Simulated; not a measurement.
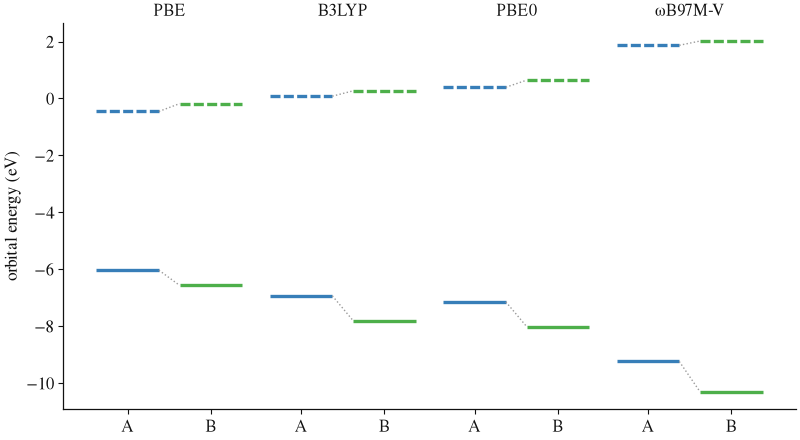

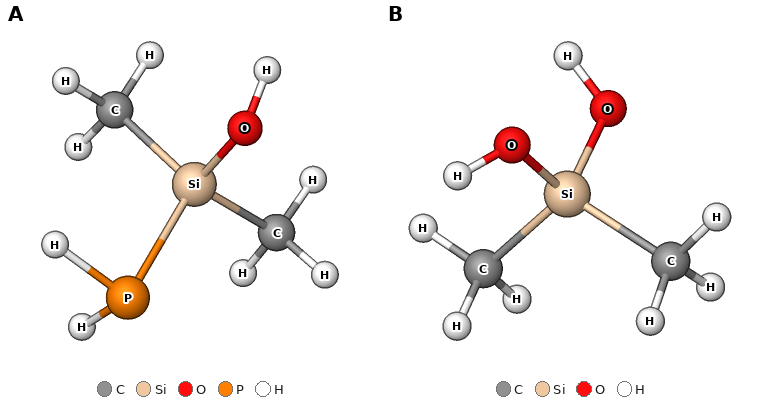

One change: A, C₂H₉OPSi (SMILES C[Si](C)(O)P), becomes B, C₂H₈O₂Si (SMILES C[Si](C)(O)O). PH₂ on Si is replaced by OH. HOMO (solid) and LUMO (dashed) computed in def2-TZVPP at PBE0-D4/def2-TZVP geometries, both minima by their frequencies, gas phase. Empty levels above zero depend strongly on the basis.

> What does the change do to HOMO and LUMO?

PBE: the HOMO falls by 0.54 eV, the LUMO rises by 0.28 eV, and the separation goes from 5.58 to 6.39 eV. B3LYP: the HOMO falls by 0.88 eV, the LUMO rises by 0.19 eV, and the separation goes from 7.01 to 8.08 eV. PBE0: the HOMO falls by 0.87 eV, the LUMO rises by 0.25 eV, and the separation goes from 7.54 to 8.66 eV. ωB97M-V: the HOMO falls by 1.07 eV, the LUMO rises by 0.15 eV, and the separation goes from 11.11 to 12.33 eV.

> Do the functionals agree on the effect?

They agree on the direction for both levels; the HOMO shift lies between −1.07 and −0.54 eV and the LUMO shift between 0.15 and 0.28 eV, while the separations themselves differ by up to 5.9 eV between functionals.
